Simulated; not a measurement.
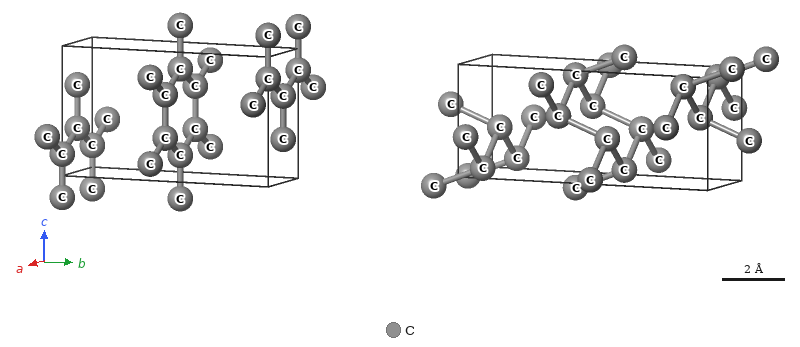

Two geometries of a crystal of C (built on the black phosphorus_64 type) (coarse preliminary run), drawn at one scale. One is the start of a relaxation, the other its converged end. The picture is a ball-and-stick view of the conventional cell (2 times the calculation's cell), seen slightly off an axis. Lengths and directions refer to the drawn axes.

Level of theory: DFT PBEsol, scalar-relativistic, plane waves, PAW. Set-up: plane-wave cutoff 420 eV; k-point mesh 6 × 6 × 6; occupations gaussian; smearing width 0.1 eV; no spin polarisation; cell and atoms relaxed; force threshold 0.04 eV/Å; at most 70 steps.

Which of the two is the end point?

Answer. The left one is the relaxed one. Case: black phosphorus type (Cmce, No. 64). After 11 accepted moves (13 points after the start) the energy has fallen by 3332 meV per atom. The largest force component goes from 4.5 to 0.006 eV/Å. The pressure goes from −49.09 to −0.08 GPa. The SCF was repeated twice at an unchanged geometry on a basis and grid sized afresh for the cell, which shifted the energy by 3.0 meV per atom at most. The largest moves relative to the cell, 0.79 Å, are those of C atoms. The volume changes by −16.1 %, with a 2.791 → 2.459 Å (−11.9 %), b 8.854 → 7.309 Å (−17.4 %), c 3.693 → 4.261 Å (+15.4 %). Among the contacts that change: C–C 1.858 → 1.421 Å, C–C 1.829 → 1.419 Å. Bond angles that change, for instance: C–C–C 99.5° → 120.0°, C–C–C 103.4° → 120.0°. The space group (tolerance 0.01 Å) goes from Cmce (No. 64) to Fmmm (No. 69). The run took roughly 30 core-seconds on a shared host.
